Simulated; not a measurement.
# C$_{2}$H$_{6}$AlN: what the fields show

```yaml
atoms:
  - { symbol: C, position_ang: [-1.5271, 0.6477, -0.5479] }
  - { symbol: Al, position_ang: [-0.1316, -0.6999, -0.6439] }
  - { symbol: C, position_ang: [1.4375, -0.5399, 0.5612] }
  - { symbol: N, position_ang: [1.4114, 0.4614, 1.3542] }
  - { symbol: H, position_ang: [-1.6489, 1.1600, -1.5082] }
  - { symbol: H, position_ang: [-1.2978, 1.3951, 0.2144] }
  - { symbol: H, position_ang: [-2.4976, 0.1988, -0.3124] }
  - { symbol: H, position_ang: [-0.1920, -1.9332, -1.6508] }
  - { symbol: H, position_ang: [2.2895, -1.2415, 0.5798] }
  - { symbol: H, position_ang: [2.2399, 0.5001, 1.9567] }
```

Geometry: PBE0-D4/def2-TZVP.

Computed with RKS PBE0-D4/def2-TZVPP.

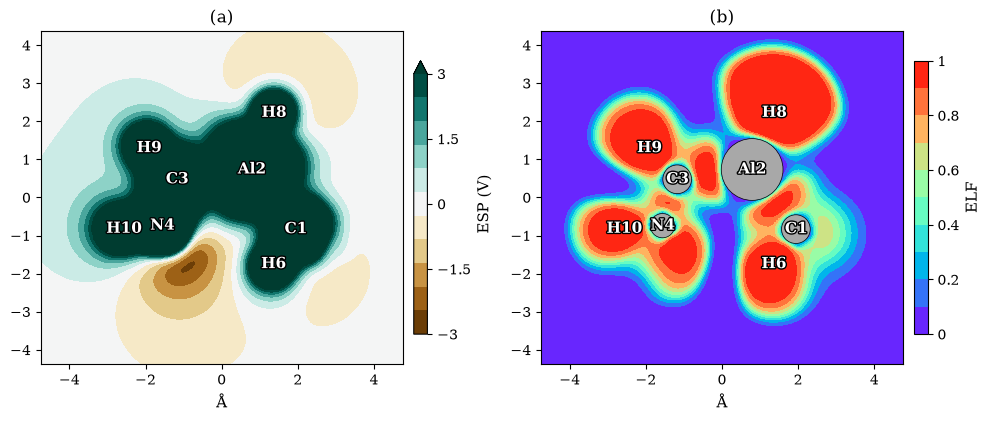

Figure 1. (a) electrostatic potential; (b) ELF on the plane of atoms Al2, C1 and H6. Grey discs cover the atomic cores in the ELF map.

> Interpret the plot.

- The plane passes through C, Al, N and H nuclei.
- C–N (1.28 Å): the ELF peaks at about 0.90 between the atoms (localised, covalent bonding).
- C–Al (1.94 Å): the ELF peaks at about 0.95 between the atoms: a polar covalent bond.
- N–H (1.03 Å): the ELF climbs to about 1 towards the hydrogen, as it does in any bond to H: a covalent bond by its length.
- C–Al (1.98 Å): the ELF peaks at about 1 between the atoms (a polar covalent bond).
- C–H (1.09 Å): the ELF climbs to about 1 towards the hydrogen: a covalent bond by its length.
- The ELF also peaks beside N4, away from the bonds: lone-pair regions.
- In this plane, outside the dense part of the molecule, the potential is most negative (−2.5 V) near N4.

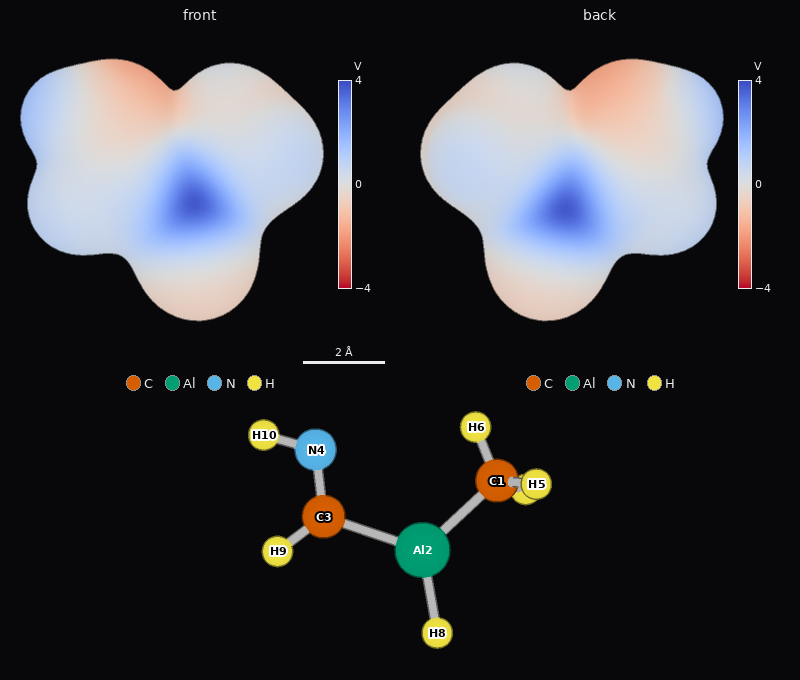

Figure 2. The molecular electrostatic potential painted on the density surface at 0.002 e/bohr³, seen from the front and from behind; red is negative and blue positive. The bare structure is drawn below in the same view.

> Describe the electrostatic potential map.

The most negative region (about −1.7 V) lies over N4, the most positive (about +3.6 V) over Al2. N4 is a likely acceptor of a hydrogen bond.

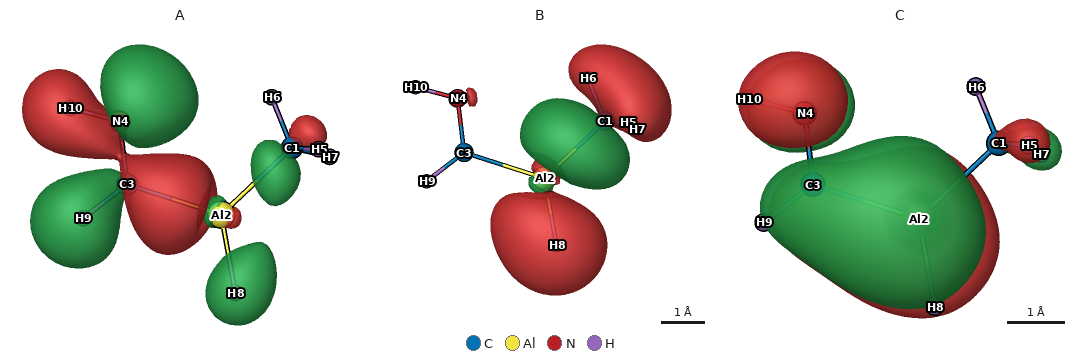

Figure 3. Three frontier orbitals at ±0.08 Å⁻³ᐟ² (green and red are the two phases), in no order.

> Which picture is the HOMO−1, the HOMO and the LUMO?

B is the HOMO−1 (−8.02 eV). It lies mainly on C1 (about 40 %), Al2 (about 25 %) and H8 (about 25 %). A is the HOMO (−6.83 eV). By Hirshfeld shares it lies mainly on N4 (about 40 %), C3 (about 25 %), Al2 (about 10 %), H9 (about 10 %) and H10 (about 5 %). C is the LUMO (−1.72 eV). Its weight (Hirshfeld) is mainly on Al2 (about 50 %), N4 (about 20 %) and C3 (about 20 %).

> What is the HOMO–LUMO gap?

5.11 eV between the orbital energies.

The PBE0-D4/def2-TZVPP single point behind this (10 atoms in its input) took 2.6 s (wall time) on 2 threads of Arm Neoverse V2. The command was `dft run in.yaml --threads 2 --pin off --events-out ev --progress --plain --max-ram 4352MiB`. The host was shared, and the program was a development build.
